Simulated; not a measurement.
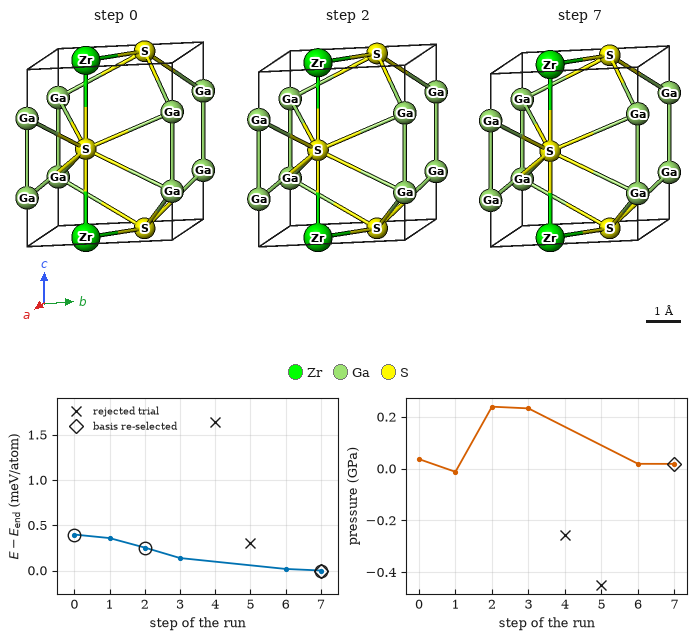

Frames of a relaxation of solid ZrGa2S2 (a generated structure, set up in P-6m2), marked on the history of the run. Style: ball-and-stick. Shown: the cell of the calculation, slightly off an axis.

The calculation used an electronic-structure code, DFT PBE, scalar-relativistic, plane waves, PAW. Set-up: plane-wave cutoff 420 eV; k-point mesh 12 × 12 × 8; occupations gaussian; smearing width 0.1 eV; no spin polarisation; cell and atoms relaxed; force threshold 0.01 eV/Å; at most 80 steps.

### Describe the path.

The largest moves relative to the cell, 0.031 Å, are those of Ga atoms. S and Zr stay in place. Cell: a = b 4.615 → 4.680 Å (+1.4 %), c 5.403 → 5.280 Å (−2.3 %). Volume +0.5 %. Near-neighbour distances that change, for instance: S–Zr 2.701 → 2.640 Å, S–Zr 2.664 → 2.702 Å, Ga–S 2.926 → 2.962 Å, Ga–Ga 2.421 → 2.428 Å. The space group stays P-6m2 (No. 187). After 4 accepted moves (7 points after the start) the energy has fallen by 0.4 meV per atom. The largest force component goes from 0.0068 to 0.0073 eV/Å. The pressure goes from 0.04 to 0.02 GPa. The line search rejected the trial steps at points 4, 5 of the run, counted from 0. At 1 point the geometry stayed and the basis and grid were re-selected for the new cell (energy shift of less than 0.05 meV per atom at most each time). Cost: 4.2 min on 1 thread of Arm Neoverse V2 (shared host), peak memory 0.52 GiB. Energy changes below include the shifts from bases selected anew. From step 0 to 2: Ga atoms move most (0.02 Å), energy −0.1 meV per atom. From step 2 to 7: volume +0.6 %, energy −0.3 meV per atom.
